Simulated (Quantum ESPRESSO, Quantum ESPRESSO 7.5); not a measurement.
**1T-TaSe2, 1 layer: cutoff convergence**

Aim: how far one choice must go before the vacuum level and the energy of 1T-TaSe2, 1 layer stand still, and what it costs.

Main program and level: Quantum ESPRESSO 7.5; plane-wave DFT, PBE, SG15 norm-conserving pseudopotentials.

## (1) The structure

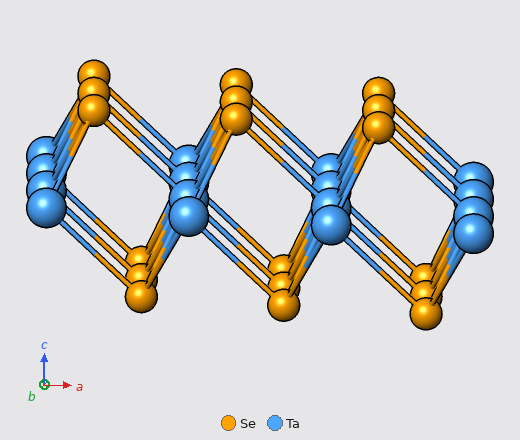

The starting structure, seen nearly edge on (selenium orange, tantalum blue). 3×3×1 cells are drawn. Some periodic images of atoms are drawn too.

The cell holds 3 atoms: 2 Se and 1 Ta. Cell: a = 3.470 Å, b = 3.470 Å, c = 20.768 Å, α = 90.0°, β = 90.0°, γ = 120.0°. It derives from TaSe2. Vacuum lies along c.

## (2) SCF with pw.x: ecutwfc 90 Ry, ecutrho 360 Ry

The first run is the reference of the series.

c0.in

```
&control
  prefix = 'c0'
  outdir = './out'
  pseudo_dir = './pseudo'
  calculation = 'scf'
  tprnfor = .true.
/
&system
  ibrav = 0
  nat = 3
  ntyp = 2
  ecutwfc = 90
  ecutrho = 360
  occupations = 'smearing'
  smearing = 'fd'
  degauss = 0.004
  assume_isolated = 'esm'
  esm_bc = 'bc1'
  nspin = 2
  starting_magnetization(2) = 0.17
/
&electrons
  conv_thr = 1e-07
  mixing_beta = 0.4
  electron_maxstep = 120
  mixing_mode = 'local-TF'
/
ATOMIC_SPECIES
  Se  78.9710  Se_ONCV_PBE-1.2.upf
  Ta  180.9479  Ta_ONCV_PBE-1.2.upf
CELL_PARAMETERS angstrom
  3.47000000000000 0.00000000000000 0.00000000000000
  -1.73500000000000 3.00510815113200 0.00000000000000
  0.00000000000000 0.00000000000000 20.76768717738969
ATOMIC_POSITIONS crystal
  Se  0.666666666667 0.333333333333 -0.090710321886
  Ta  0.000000000000 0.000000000000 0.000000000000
  Se  0.333333333333 0.666666666667 0.090710321886
K_POINTS automatic
  12 12 1 0 0 0
```

Started as:

```
OMP_NUM_THREADS=1 mpirun -n 4 pw.x -nk 4 -in c0.in > c0.out
```

What it wrote:

```text
Program PWSCF v.7.5 starts
[citation notice left out]

     Parallel version (MPI & OpenMP), running on       4 processor cores
     Number of MPI processes:                 4
     Threads/MPI process:                     1

     MPI processes distributed on     1 nodes
[...]
Current dimensions of program PWSCF are:
     Max number of different atomic species (ntypx) = 10
     Max number of k-points (npk) =  40000
     Max angular momentum in pseudopotentials (lmaxx) =  4
     Message from routine setup:
     using ibrav=0 with symmetry is DISCOURAGED, use correct ibrav instead

     K-points division:     npool     =       4
     Subspace diagonalization in iterative solution of the eigenvalue problem:
     a serial algorithm will be used

     G-vector sticks info
     --------------------
     sticks:   dense  smooth     PW     G-vecs:    dense   smooth      PW
     Sum        1069    1069    301               168669   168669   25639

     Using Slab Decomposition

     bravais-lattice index     =            0
     lattice parameter (alat)  =       6.5573  a.u.
     unit-cell volume          =    1461.4175 (a.u.)^3
     number of atoms/cell      =            3
     number of atomic types    =            2
     number of electrons       =        39.00
     number of Kohn-Sham states=           24
     kinetic-energy cutoff     =      90.0000  Ry
     charge density cutoff     =     360.0000  Ry
     scf convergence threshold =      1.0E-07
     mixing beta               =       0.4000
     number of iterations used =            8  local-TF  mixing
     Exchange-correlation= PBE
                           (   1   4   3   4   0   0   0)

     Effective Screening Medium Method
     =================================
     Boundary Conditions: Vacuum-Slab-Vacuum
     total charge in unit cell        =   0.0000
     grid points for fit at edges     =        4

     celldm(1)=   6.557350  celldm(2)=   0.000000  celldm(3)=   0.000000
     celldm(4)=   0.000000  celldm(5)=   0.000000  celldm(6)=   0.000000

     crystal axes: (cart. coord. in units of alat)
               a(1) = (   1.000000   0.000000   0.000000 )
               a(2) = (  -0.500000   0.866025   0.000000 )
               a(3) = (   0.000000   0.000000   5.984924 )

     reciprocal axes: (cart. coord. in units 2 pi/alat)
               b(1) = (  1.000000  0.577350 -0.000000 )
               b(2) = (  0.000000  1.154701  0.000000 )
               b(3) = (  0.000000 -0.000000  0.167086 )

     PseudoPot. # 1 for Se read from file:
     ./pseudo/Se_ONCV_PBE-1.2.upf
     Pseudo is Norm-conserving, Zval =  6.0
     Generated using ONCVPSP code by D. R. Hamann
     Using radial grid of  602 points,  6 beta functions with:
                l(1) =   0
                l(2) =   0
                l(3) =   1
                l(4) =   1
                l(5) =   2
                l(6) =   2

     PseudoPot. # 2 for Ta read from file:
     ./pseudo/Ta_ONCV_PBE-1.2.upf
     Pseudo is Norm-conserving, Zval = 27.0
     Generated using ONCVPSP code by D. R. Hamann
     Using radial grid of  602 points,  8 beta functions with:
                l(1) =   0
                l(2) =   0
                l(3) =   1
                l(4) =   1
                l(5) =   2
                l(6) =   2
                l(7) =   3
                l(8) =   3

     atomic species   valence    mass     pseudopotential
     Se                6.00    78.97100     Se( 1.00)
     Ta               27.00   180.94790     Ta( 1.00)

     Starting magnetic structure
     atomic species   magnetization
     Se              0.000
     Ta              0.170

     12 Sym. Ops., with inversion, found

   Cartesian axes

     site n.     atom                  positions (alat units)
         1        Se     tau(   1) = (   0.5000000   0.2886751  -0.5428944  )
         2        Ta     tau(   2) = (   0.0000000   0.0000000   0.0000000  )
         3        Se     tau(   3) = (  -0.0000000   0.5773503   0.5428944  )

     number of k points=    19  Fermi-Dirac smearing, width (Ry)=  0.0040
                       cart. coord. in units 2pi/alat
        k(    1) = (   0.0000000   0.0000000   0.0000000), wk =   0.0069444
        k(    2) = (   0.0000000   0.0962250   0.0000000), wk =   0.0416667
        k(    3) = (   0.0000000   0.1924501   0.0000000), wk =   0.0416667
        k(    4) = (   0.0000000   0.2886751   0.0000000), wk =   0.0416667
        k(    5) = (   0.0000000   0.3849002   0.0000000), wk =   0.0416667
        k(    6) = (   0.0000000   0.4811252   0.0000000), wk =   0.0416667
        k(    7) = (   0.0000000  -0.5773503   0.0000000), wk =   0.0208333
        k(    8) = (   0.0833333   0.1443376   0.0000000), wk =   0.0416667
        k(    9) = (   0.0833333   0.2405626   0.0000000), wk =   0.0833333
        k(   10) = (   0.0833333   0.3367877   0.0000000), wk =   0.0833333
[...]
k(   19) = (   0.3333333   0.5773503   0.0000000), wk =   0.0138889

     Dense  grid:   168669 G-vectors     FFT dimensions: (  40,  40, 240)

     Estimated max dynamical RAM per process >     354.24 MB

     Estimated total dynamical RAM >       1.14 GB
     Generating pointlists ...
     new r_m :   0.3269 (alat units)  2.1437 (a.u.) for type    1
     new r_m :   0.3269 (alat units)  2.1437 (a.u.) for type    2

     Initial potential from superposition of free atoms

     starting charge      38.8748, renormalised to      39.0000

     negative rho (up, down):  1.587E-04 1.266E-04
     Starting wfcs are random

     total cpu time spent up to now is        3.5 secs

     per-process dynamical memory:   216.2 Mb

     Self-consistent Calculation

     iteration #  1     ecut=    90.00 Ry     beta= 0.40
     Davidson diagonalization with overlap
     ethr =  1.00E-02,  avg # of iterations = 51.5

     negative rho (up, down):  3.698E-05 7.758E-04

     total cpu time spent up to now is      123.2 secs

     total energy              =    -533.97339418 Ry
     estimated scf accuracy    <       0.80941692 Ry

     total magnetization       =     0.56 Bohr mag/cell
     absolute magnetization    =     0.81 Bohr mag/cell

     iteration #  2     ecut=    90.00 Ry     beta= 0.40
[...]
negative rho (up, down):  2.745E-04 1.501E-03

[...]
total energy              =    -534.41863429 Ry
     estimated scf accuracy    <       0.27828313 Ry

     total magnetization       =     0.52 Bohr mag/cell
     absolute magnetization    =     0.75 Bohr mag/cell

[...]
estimated scf accuracy    <       0.00099511 Ry

     total magnetization       =     0.05 Bohr mag/cell
     absolute magnetization    =     0.07 Bohr mag/cell

     iteration # 11     ecut=    90.00 Ry     beta= 0.40
[...]
total energy              =    -534.61497407 Ry
     estimated scf accuracy    <       0.00189424 Ry

     total magnetization       =     0.00 Bohr mag/cell
     absolute magnetization    =     0.02 Bohr mag/cell

     iteration # 12     ecut=    90.00 Ry     beta= 0.40
[...]
total energy              =    -534.61486462 Ry
     estimated scf accuracy    <       0.00239674 Ry

     total magnetization       =    -0.01 Bohr mag/cell
     absolute magnetization    =     0.01 Bohr mag/cell

     iteration # 13     ecut=    90.00 Ry     beta= 0.40
[...]
negative rho (up, down):  1.488E-04 2.307E-04

[...]
total energy              =    -534.61442574 Ry
     estimated scf accuracy    <       0.00162471 Ry

     total magnetization       =    -0.00 Bohr mag/cell
     absolute magnetization    =     0.02 Bohr mag/cell

     iteration # 14     ecut=    90.00 Ry     beta= 0.40
[...]
negative rho (up, down):  6.027E-05 9.721E-05

[...]
total energy              =    -534.61417914 Ry
     estimated scf accuracy    <       0.00056227 Ry

     total magnetization       =    -0.00 Bohr mag/cell
     absolute magnetization    =     0.02 Bohr mag/cell

[...]
iteration # 18     ecut=    90.00 Ry     beta= 0.40
[...]
negative rho (up, down):  3.463E-05 2.799E-05

[...]
total energy              =    -534.61431890 Ry
     estimated scf accuracy    <       0.00006017 Ry

     total magnetization       =    -0.02 Bohr mag/cell
     absolute magnetization    =     0.02 Bohr mag/cell

     iteration # 19     ecut=    90.00 Ry     beta= 0.40
[...]
negative rho (up, down):  1.765E-05 1.551E-05

[...]
total energy              =    -534.61435129 Ry
     estimated scf accuracy    <       0.00002912 Ry

     total magnetization       =    -0.00 Bohr mag/cell
     absolute magnetization    =     0.00 Bohr mag/cell

     iteration # 20     ecut=    90.00 Ry     beta= 0.40
[...]
negative rho (up, down):  1.648E-05 9.431E-06

[...]
total energy              =    -534.61430989 Ry
     estimated scf accuracy    <       0.00001955 Ry

     total magnetization       =    -0.00 Bohr mag/cell
     absolute magnetization    =     0.00 Bohr mag/cell

     iteration # 21     ecut=    90.00 Ry     beta= 0.40
[...]
c_bands:  1 eigenvalues not converged
[...]
negative rho (up, down):  6.799E-06 3.278E-06

[...]
total energy              =    -534.61429498 Ry
     estimated scf accuracy    <       0.00000140 Ry

     total magnetization       =    -0.00 Bohr mag/cell
     absolute magnetization    =     0.01 Bohr mag/cell

     iteration # 22     ecut=    90.00 Ry     beta= 0.40
[...]
negative rho (up, down):  1.624E-05 1.779E-05

[...]
total energy              =    -534.61429880 Ry
     estimated scf accuracy    <       0.00000843 Ry

     total magnetization       =    -0.00 Bohr mag/cell
     absolute magnetization    =     0.00 Bohr mag/cell

     iteration # 23     ecut=    90.00 Ry     beta= 0.40
[...]
negative rho (up, down):  5.117E-06 5.535E-06

[...]
total energy              =    -534.61429718 Ry
     estimated scf accuracy    <       0.00000035 Ry

     total magnetization       =    -0.00 Bohr mag/cell
     absolute magnetization    =     0.00 Bohr mag/cell

     iteration # 24     ecut=    90.00 Ry     beta= 0.40
[...]
negative rho (up, down):  5.293E-06 5.722E-06

[...]
total energy              =    -534.61429407 Ry
     estimated scf accuracy    <       0.00000034 Ry

     total magnetization       =     0.00 Bohr mag/cell
     absolute magnetization    =     0.00 Bohr mag/cell

     iteration # 25     ecut=    90.00 Ry     beta= 0.40
[...]
Magnetic moment per site  (integrated on atomic sphere of radius R)
     atom   1 (R=0.327)  charge=  4.3167  magn= -0.0000
     atom   2 (R=0.327)  charge= 24.1024  magn= -0.0001
     atom   3 (R=0.327)  charge=  4.3167  magn= -0.0000

[...]
End of self-consistent calculation

 ------ SPIN UP ------------

          k = 0.0000 0.0000 0.0000 ( 21047 PWs)   bands (ev):

   -73.6939 -40.0635 -40.0635 -40.0095 -25.4969 -25.4801 -25.3727 -25.3727
   -25.3200 -25.3200 -25.3105 -18.7170 -18.0646 -10.5352  -7.3953  -6.6883
    -6.6883  -5.1273  -4.3724  -4.3723  -4.1940  -4.1940  -1.4912  -1.4845

          k = 0.0000 0.0962 0.0000 ( 20967 PWs)   bands (ev):

   -73.6935 -40.0750 -40.0662 -40.0075 -25.4964 -25.4809 -25.3728 -25.3724
   -25.3204 -25.3201 -25.3102 -18.6363 -18.0209 -10.4122  -7.6266  -6.6523
    -6.6297  -5.4269  -4.8952  -4.8533  -3.9720  -3.7642  -1.8348  -1.4984

          k = 0.0000 0.1925 0.0000 ( 20985 PWs)   bands (ev):

   -73.6922 -40.1062 -40.0737 -40.0020 -25.4947 -25.4828 -25.3731 -25.3716
   -25.3215 -25.3203 -25.3094 -18.4061 -17.8963 -10.0672  -8.0721  -6.8088
    -6.6003  -6.5069  -5.3269  -5.0013  -3.9478  -3.3957  -2.1751  -1.4719

          k = 0.0000 0.2887 0.0000 ( 21059 PWs)   bands (ev):

   -73.6905 -40.1486 -40.0840 -39.9945 -25.4925 -25.4855 -25.3735 -25.3706
   -25.3229 -25.3206 -25.3083 -18.0661 -17.7099  -9.6135  -8.5085  -7.9393
    -6.8880  -6.6722  -5.5826  -5.3034  -3.7256  -3.1125  -2.0072  -1.3780

          k = 0.0000 0.3849 0.0000 ( 21085 PWs)   bands (ev):

   -73.6888 -40.1906 -40.0942 -39.9870 -25.4902 -25.4882 -25.3739 -25.3695
   -25.3243 -25.3209 -25.3072 -17.7036 -17.4821  -9.5957  -8.8671  -8.5134
    -7.2663  -6.8730  -5.6509  -5.6500  -3.1949  -2.7834  -1.5025  -1.2840

          k = 0.0000 0.4811 0.0000 ( 21079 PWs)   bands (ev):

   -73.6875 -40.2211 -40.1017 -39.9815 -25.4901 -25.4886 -25.3742 -25.3687
   -25.3253 -25.3211 -25.3064 -17.4661 -17.2313 -10.1809  -9.0907  -8.4499
    -7.3539  -7.0490  -5.8713  -5.6733  -2.5100  -2.4322  -1.2258  -1.1212

[...]
the Fermi energy is    -4.8591 ev

!    total energy              =    -534.61429483 Ry
     estimated scf accuracy    <       0.00000003 Ry
     smearing contrib. (-TS)   =      -0.00177260 Ry
     internal energy E=F+TS    =    -534.61252222 Ry

     The total energy is F=E-TS. E is the sum of the following terms:
     one-electron contribution =    1023.54890092 Ry
     hartree contribution      =    -513.68441691 Ry
     xc contribution           =     -48.59033931 Ry
     ewald contribution        =    -995.88666692 Ry

     total magnetization       =    -0.00 Bohr mag/cell
     absolute magnetization    =     0.00 Bohr mag/cell

     convergence has been achieved in  25 iterations

     Forces acting on atoms (cartesian axes, Ry/au):

     atom    1 type  1   force =     0.00000000    0.00000000    0.08758115
     atom    2 type  2   force =     0.00000000    0.00000000    0.00000000
     atom    3 type  1   force =     0.00000000   -0.00000000   -0.08758115

     Total force =     0.123858     Total SCF correction =     0.000320

[...]
=------------------------------------------------------------------------------=
   JOB DONE.
=------------------------------------------------------------------------------=
[...]
```

Run time: 7.4 min. Hardware: 4 MPI ranks of Arm Neoverse V1, shared host; peak memory 1.3 GiB.

Read from the output:

```
free energy                                                    : -7273.7980 eV
energy at zero smearing                                        : -7273.7860 eV
Fermi energy                                                   : -4.859 eV
vacuum line at the lower end of the cell, over the Fermi level : 4.859 eV
vacuum line at the upper end of the cell, over the Fermi level : 4.859 eV
```

Electrostatic potential energy of an electron; zero at the Fermi level. Potential energy, planar mean against z:

```csv
z (Å),"potential energy, planar mean (eV)"
-10,4.86
-8,4.86
-6,4.86
-4,4.77
-2,-14.8
0,-18.1
2,-14.8
4,4.77
6,4.86
8,4.86
10,4.86
```

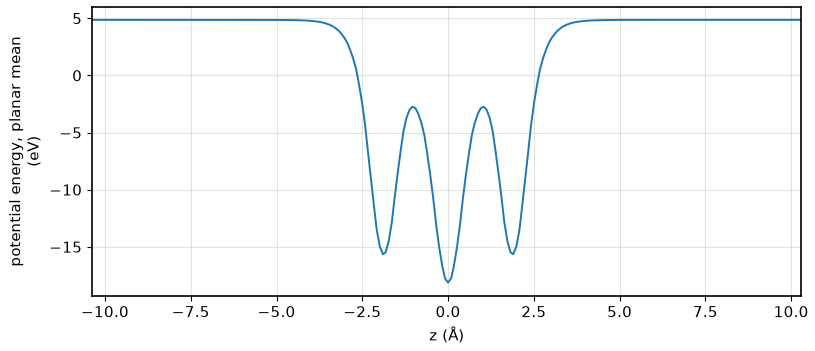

Potential energy, planar mean against z.

The program's own clock; routines nest. Time by routine:

```csv
routine,wall time (s),calls
PWSCF,443.1,1
electrons,438.6,1
c_bands,377.3,25
cegterg,332.9,273
h_psi,269.6,2606
fftw,227.2,69446
vloc_psi,226.6,2606
mix_rho,26.59,25
sum_band,25.64,25
add_vuspsi,21.58,2606
calbec,21.1,2646
h_psi:calbec,20.55,2606
ffts,16.57,2740
v_of_rho,8.33,26
```

The vacuum levels are read from the outermost 0.7 Å of the cell on either side.

The run needed 25 iterations to bring the estimated error under 1e-07 Ry; the largest force on any atom, held or free, is 2.25 eV/Å, so this geometry is far from relaxed and its levels are not those of the real material. The starting moments died out.

Inside the slab this potential holds the local part of the pseudopotentials, which can be repulsive at the nuclei; only its value in the vacuum has a meaning of its own.

[end of part 1 of 4]

[Logs are printed without paths, hosts, clocks, repeated set-up lines and the standing remarks that a program may print on its own settings, such as how far it seeks lower states.]

[Hosts, paths, dates, database ids (printed as entryN), source tags and the programs' standing remarks are cut or masked in the printed files.]

[Maps of the electrostatic potential energy from the unnamed code leave out the sawtooth potential of an applied field or a dipole correction, so their vacuum need not be flat; planar profiles and work functions include it.]
